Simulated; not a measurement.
Input file:

```
crystal:
  periodic: [false, false, false]
  atoms:
    - {symbol: C, position_ang: [1.201879, 0.638777, 0.235351]}
    - {symbol: B, position_ang: [0.693456, 1.898458, 0.460174]}
    - {symbol: Cl, position_ang: [-0.289554, -1.394709, -1.867280]}
    - {symbol: Si, position_ang: [-0.170497, -0.580971, 0.058494]}
    - {symbol: H, position_ang: [2.231372, 0.300831, 0.168973]}
    - {symbol: H, position_ang: [0.158097, 2.926799, 0.646972]}
    - {symbol: H, position_ang: [-1.467453, 0.091819, 0.323651]}
    - {symbol: H, position_ang: [-0.009146, -1.741004, 0.967821]}
basis:
  gaussian: {orbitals: def2-TZVPD}
magnetization: {spin_polarized: false}
output: {forces: true, orbitals: {seedname: orbitals}}
hamiltonian: {xc: {name: PBE0}}
```

Run with:

```sh
dft run input.yaml --threads 2 --pin off --max-ram 4350MiB --events-out events.jsonl --progress --plain --runs-dir runs
```

Geometry: B3LYP/6-31G*.

Computed with an electronic-structure code, isolated molecule in a Gaussian basis; Kohn-Sham density functional theory, functional PBE0.

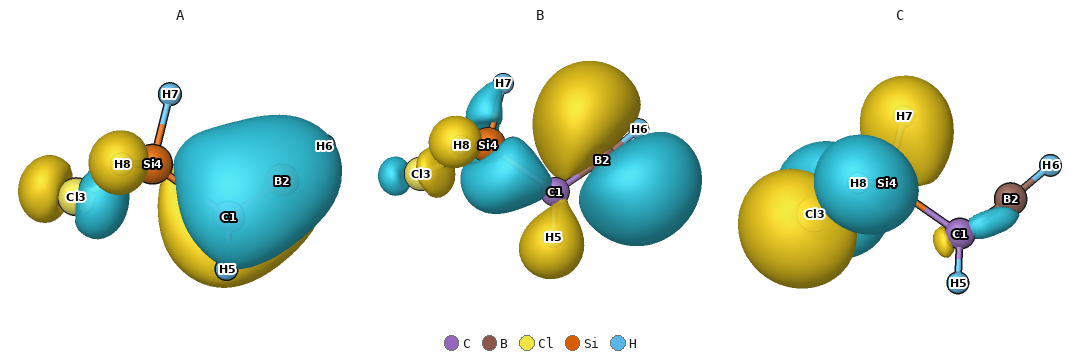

CH4BClSi (SMILES B=C[SiH2]Cl). Three frontier orbitals at ±0.08 Å⁻³ᐟ² (yellow and cyan are the two phases), in no order.

Question: Order the three orbitals by energy and name them.

Answer: C is the HOMO−1 (−8.74 eV). Its weight (Hirshfeld) is mainly on Cl3 (about 70 %), Si4 (about 15 %), H8 (about 10 %) and H7 (about 5 %); largely a lone pair of Cl3. A is the HOMO (−7.50 eV). Its weight (Hirshfeld) is mainly on C1 (about 45 %) and B2 (about 30 %); π-bonding across C1–B2. B is the LUMO (−1.88 eV). By Hirshfeld shares it lies mainly on B2 (about 55 %), C1 (about 10 %), Si4 (about 10 %) and H6 (about 10 %).

Question: What is the HOMO–LUMO gap?

Answer: 5.62 eV between the orbital energies.

Run time: the run behind this (8 atoms in its input) took 11 s of wall time on 2 threads of Intel Xeon at 2.5 GHz (Skylake/Cascade Lake). The host was shared, so the time is rough. The program was a development build.
